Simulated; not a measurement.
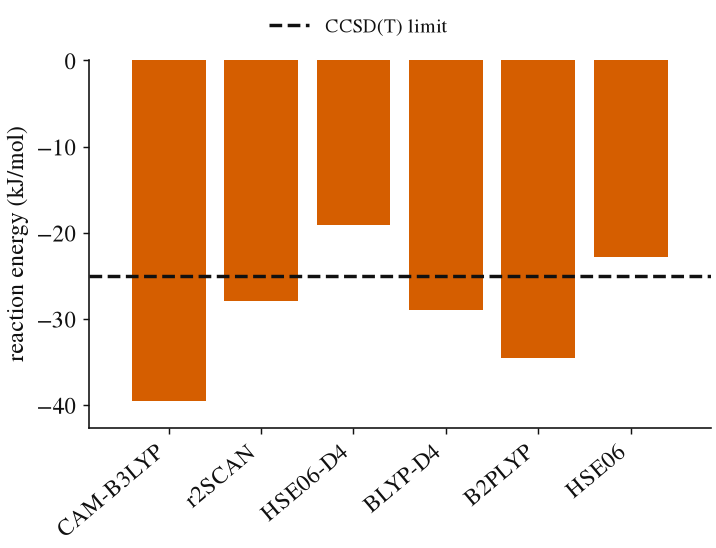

Electronic reaction energy of CH₃AlClFS (C[S][Al]([F])[Cl]) + H₂O (O) → AlHOClF ([OH][Al]([F])[Cl]) + CH₄S (CS) (SMILES in brackets) at several levels (functionals in def2-TZVPP unless a basis is named), isolated molecules at PBE0-D4 triple-zeta geometries, minima by their frequencies, no zero-point or thermal terms. The line is frozen-core CCSD(T) at the basis limit (MP2 extrapolated from triple and quadruple zeta, plus CCSD(T) less MP2 in a smaller set). B2PLYP holds a correlation term that converges slowly with the basis, so part of the distance to the limit is basis error. No dispersion term is added to CAM-B3LYP, r2SCAN, B2PLYP and HSE06. The limit lies 5.5 kJ/mol from CCSD(T)/def2-TZVPP, so the line itself is uncertain by a part of that.

**Which level comes closest to the line (CCSD(T) limit), and which misses most?**

Closest HSE06 (−22.8 kJ/mol), against −25.0 kJ/mol; farthest CAM-B3LYP (−39.5 kJ/mol).

**Give the values.**

```tsv
level	kJ/mol	less CCSD(T) limit
CAM-B3LYP	−39.5	−14.5
r2SCAN	−28.0	−3.0
HSE06-D4	−19.1	5.9
BLYP-D4	−28.9	−3.9
B2PLYP	−34.5	−9.5
HSE06	−22.8	2.2
CCSD(T) limit	−25.0	0.0
```

Caveats: one conformer of each flexible molecule.
